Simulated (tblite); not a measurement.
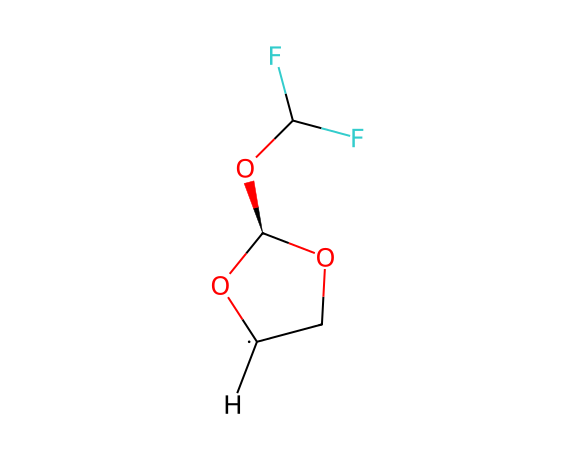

(Drawn from a calculation with tblite.)

State: neutral, doublet.

Q: Transcribe the drawing into SMILES.

A: FC(F)O[C@@H]1O[CH]CO1

Q: Give the formula, hydrogens included.

A: C4H5F2O3.

Q: An optimisation with GFN2-xTB gave a structure of which point group?

A: C1.

The GFN2-xTB harmonic vibrations run behind this (14 atoms in its input) took 0.76 s of wall time on one thread of AMD EPYC, with a peak memory of 0.18 GiB. The host was shared with other jobs.
